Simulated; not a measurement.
The input:

```
crystal:
  lattice:
    - [-2.1532234537, 2.1532234537, 15.2012275708]
    - [2.1532234537, -2.1532234537, 15.2012275708]
    - [2.1532234537, 2.1532234537, -15.2012275708]
  atoms:
    - { symbol: Cd, position: [0.6978679996, 0.6978679996, 0.0] }
    - { symbol: Cd, position: [0.3021320004, 0.3021320004, 0.0] }
    - { symbol: Cd, position: [0.906158651, 0.906158651, 0.0] }
    - { symbol: Cd, position: [0.5, 0.5, 0.0] }
    - { symbol: Cd, position: [0.093841349, 0.093841349, 0.0] }
    - { symbol: Se, position: [0.25, 0.75, 0.5] }
    - { symbol: Se, position: [0.8541619917, 0.3541619917, 0.5] }
    - { symbol: Se, position: [0.6458380083, 0.1458380083, 0.5] }
    - { symbol: S, position: [0.4531500607, 0.9531500607, 0.5] }
    - { symbol: S, position: [0.0468499393, 0.5468499393, 0.5] }
basis:
  ecutwfc: 420
kpoints:
  mp_grid: { grid: [10, 10, 10] }
  band_path:
    path:
      - [[0.0, 0.0, 0.0], [0.0, 0.0, 0.5], [0.25, 0.25, 0.25], [0.0, 0.5, 0.0], [0.0, 0.0, 0.0], [0.5, 0.5, -0.5], [0.25501604, 0.74498396, -0.25501604]]
      - [[-0.25501604, 0.25501604, 0.25501604], [0.0, 0.0, 0.0]]
      - [[0.0, 0.0, 0.5], [-0.01003208, 0.01003208, 0.5]]
      - [[0.5, 0.5, -0.01003208], [0.5, 0.5, -0.5]]
    npoints: 14
hamiltonian:
  xc: pbe
scf:
  occupations: { method: gaussian, width: 0.02 }
  n_extra_bands: 25
output:
  forces: true
  stress: true
  eigenvalues: true
  populations: true
  dos: { projected: true, de: 0.02, nscf_kmesh: { grid: [15, 15, 15] } }
  bader: true
  write_density: true
  write_potential: true
  elf: true
  volumetric_format: npy
```

Command:
```bash
dft run input.yaml --threads 4 --pin off --max-ram 8192MiB --backend cpu --events-out ev --progress --plain --runs-dir out
```

Predict the main features of the band structure. The path is Γ–X–P–N–Γ–M–S|S0–Γ|X–R|G–M.

A semiconductor. The gap along this path is 0.65 eV and direct: both edges lie at Γ. Two bands meet at the valence-band top at Γ: it is doubly degenerate (spin aside). The next level lies only 0.07 eV lower. The top valence band spans 1.7 eV and the lowest conduction band 3.2 eV. The direct gaps are 5.02 eV at X, 3.02 eV at N and 0.65 eV at Γ.

The structure is an invented one, so it need not be a known or stable phase.

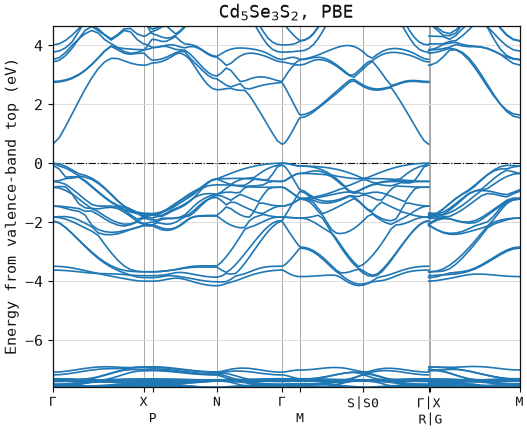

Band structure. Energies are counted from the top of the valence band.

Time and hardware: the PBE single point behind this (10 atoms in its input) needed 7.9 min of wall time on 4 threads of Intel Xeon at 2.7 GHz, with a peak memory of 4.8 GiB. The host was shared, so the time is rough. The program was a development build.
